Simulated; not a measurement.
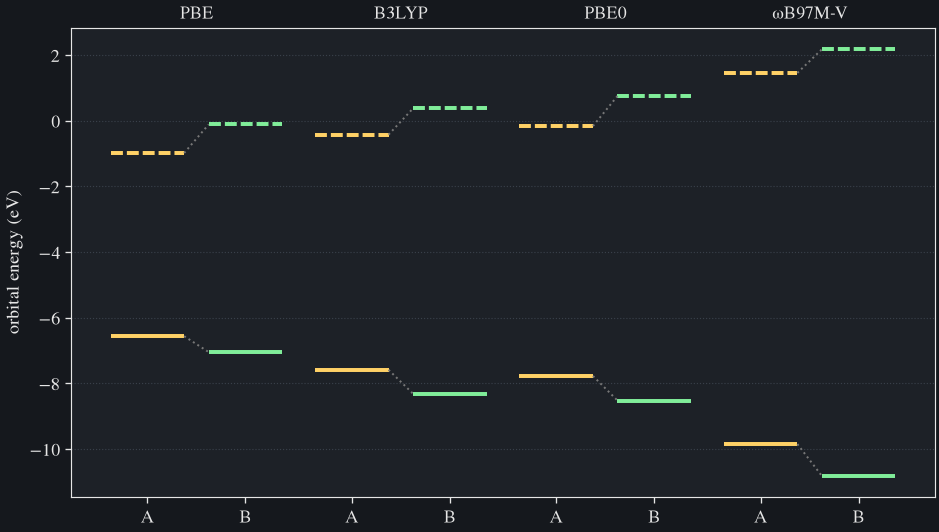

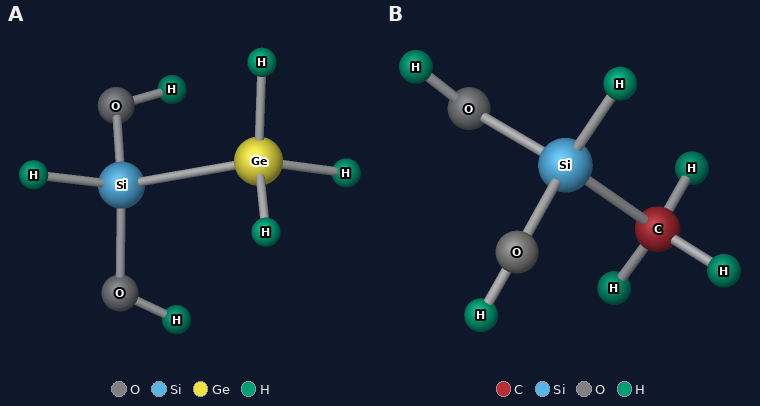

One change: A, GeSiH₆O₂ (SMILES O[SiH](O)[GeH3]), becomes B, CH₆O₂Si (SMILES C[SiH](O)O). GeH₃ on Si is replaced by CH₃. HOMO (solid) and LUMO (dashed) computed in def2-TZVPP at PBE0-D4/def2-TZVP geometries, both minima by their frequencies, gas phase. Empty levels above zero depend strongly on the basis.

**What does the change do to HOMO and LUMO?**

PBE: the HOMO falls by 0.48 eV, the LUMO rises by 0.87 eV, and the separation goes from 5.58 to 6.93 eV. B3LYP: the HOMO falls by 0.73 eV, the LUMO rises by 0.80 eV, and the separation goes from 7.16 to 8.69 eV. PBE0: the HOMO falls by 0.75 eV, the LUMO rises by 0.91 eV, and the separation goes from 7.61 to 9.28 eV. ωB97M-V: the HOMO falls by 0.97 eV, the LUMO rises by 0.72 eV, and the separation goes from 11.31 to 13.00 eV.

**Do the functionals agree on the effect?**

They agree on the direction for both levels; the HOMO shift lies between −0.97 and −0.48 eV and the LUMO shift between 0.72 and 0.91 eV, while the separations themselves differ by up to 6.1 eV between functionals.
